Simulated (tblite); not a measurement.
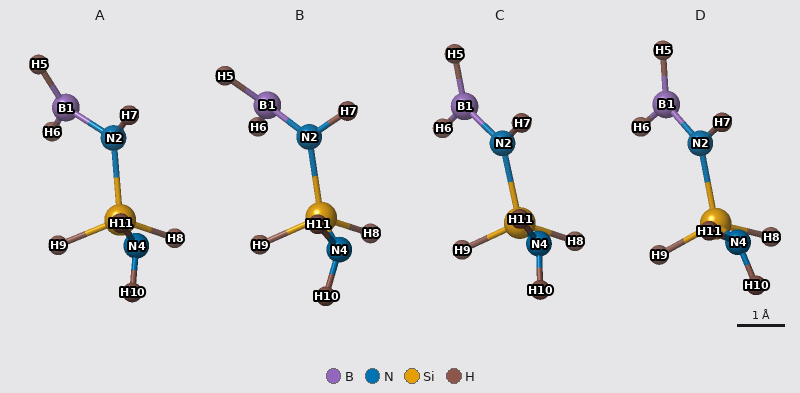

4 geometries from one relaxation of BSiN2H7, in shuffled order. A ball-and-stick model, seen from a free direction.

Level of theory: GFN2-xTB geometry optimisation, gas phase (tblite). 

Put them in the order of the run, from the start to the converged end.

Answer. B, A, C, D. They are steps 0, 10, 19, 60, at +27.1 kcal/mol, +6.80 kcal/mol, +1.50 kcal/mol relative to the last. An H atom moves most after the best rigid fit: 0.99 Å. By element the largest moves are H 0.99 Å, N 0.28 Å, Si 0.18 Å, B 0.03 Å. Among the contacts that change: B–N 1.508 → 1.390 Å, N–Si 1.814 → 1.726 Å, H–N 1.036 → 1.006 Å, B–H 1.188 → 1.171 Å. Bond angles that change, for instance: B–N–Si 115.8° → 130.3°, N–Si–H 107.0° → 116.8°, Si–N–H 111.9° → 118.8°. Among other motions, groups turn about N–Si by about 25°. The energy falls by 27.1 kcal/mol in 60 geometry steps. The run took 0.39 s on 1 thread of Arm Neoverse N1, on a shared host.
